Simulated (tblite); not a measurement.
**Polarizability calculation, with input and output: C₂H₂ClFOZr**

The run: polarizability calculation of C₂H₂ClFOZr, SMILES C#[C][Zr]([OH])([F])[Cl]. Method and program: GFN1-xTB, R-SCC (tblite 0.8.0).

The geometry comes from this level: GFN2-xTB.

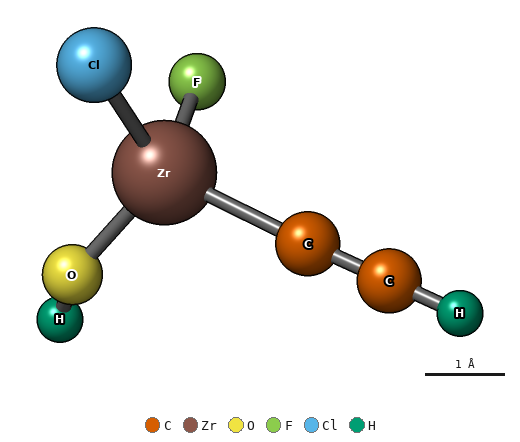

*The structure (ball-and-stick view, seen at a tilt). Sticks mark near contacts.*

Bond lengths as drawn: Cl–Zr 2.28 Å, C–C 1.21 Å, C–H 1.06 Å, C–Zr 2.19 Å, F–Zr 1.87 Å, H–O 0.96 Å and O–Zr 1.86 Å.

Summary:

| quantity | value |
| --- | --- |
| outcome | converged |
| total energy | −20.912539 hartree |
| basis functions | 38 |
| largest force | 1.010 eV/Å |
| HOMO | −12.39 eV |
| LUMO | −9.26 eV |
| dipole moment | 4.02 D |
| hardware | 1 thread of Intel Xeon (Granite Rapids), 64 GiB of memory available, shared host |
| peak memory | 0.11 GiB |

Input (script.py):
```python
import json
import numpy as np
from tblite.interface import Calculator
from tblite.library import ffi
from tblite.interface import symbols_to_numbers

symbols = list(map(str, np.loadtxt("input.xyz", skiprows=2, usecols=0, dtype=str, ndmin=1)))
numbers = np.array(symbols_to_numbers(symbols))
positions = np.loadtxt("input.xyz", skiprows=2, usecols=(1, 2, 3), ndmin=2) / 0.52917721

def dipole(field):
    calculator = Calculator("GFN1-xTB", numbers, positions, charge=0, uhf=0)
    calculator.set("verbosity", 0)
    calculator.set("accuracy", 0.01)
    calculator.add("electric-field", ffi.new("double[3]", list(field)))
    return calculator.singlepoint()

F = 0.002  # field step, atomic units
sp = dipole([0.0, 0.0, 0.0])
alpha = np.array([(dipole(F * v).get('dipole') - dipole(-F * v).get('dipole')) / (2 * F) for v in np.eye(3)])
print(f"E = {sp.get('energy'):.8f} Eh")
print("polarizability tensor (bohr^3)")
for row in alpha:
    print("".join(f"{v:12.4f}" for v in row))
w = np.linalg.eigvalsh((alpha + alpha.T) / 2)
print("principal values", np.round(w, 3), " isotropic %.3f" % w.mean())
out = {k: np.asarray(sp.get(k)).tolist() for k in ("energy", "gradient", "charges", "dipole", "orbital-energies", "orbital-occupations")}
out.update(symbols=symbols, positions=(positions * 0.529177210903).tolist(), alpha=alpha.tolist())
json.dump(out, open("results.json", "w"))
```

File input.xyz:
```
8

C      1.484700    -1.794240    -0.949560
C      0.864790    -0.866000    -0.482360
Zr    -0.258290     0.849960     0.276900
O     -1.821820     0.297810     1.111840
F     -0.684250     2.001000    -1.133080
Cl     1.099510     2.108000     1.610950
H      2.033700    -2.607040    -1.347260
H     -2.718330     0.010520     0.912560
```

Launch command:
```bash
python script.py
```

The program's output:
```
E = -20.91253932 Eh
polarizability tensor (bohr^3)
     64.0740     -3.7722     -0.1378
     -3.7756     71.5742     14.7998
     -0.1366     14.7968     56.0708
principal values [46.917 63.634 81.169]  isotropic 63.906
```

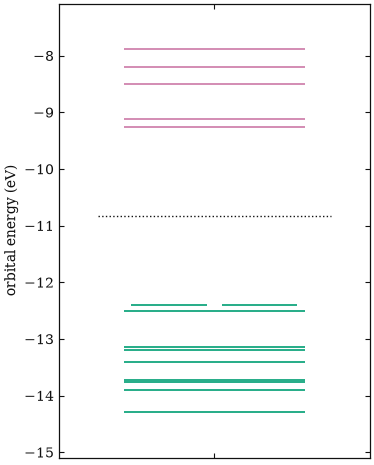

*Orbital energies near the frontier; the dotted line parts filled from empty levels, and levels within 0.02 eV of each other stand side by side.*

Highest filled −12.39 eV, lowest empty −9.26 eV, 3.13 eV apart.

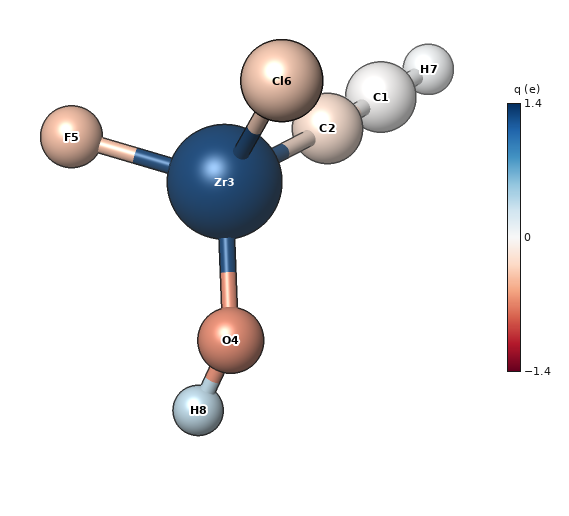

*Mulliken charges, as the colour of each atom (ball-and-stick view, seen at a tilt; atoms are numbered from 1 in the order of the input).*

By element: C −0.28 to −0.01, Zr +1.34, O −0.68, F −0.44, Cl −0.35 and H +0.05 to +0.38 e.

Timing: the tblite run behind this (8 atoms in its input) needed 0.16 s (wall time) on one thread of Intel Xeon 6975P-C (Granite Rapids). The machine was shared with other jobs, which can slow a run.
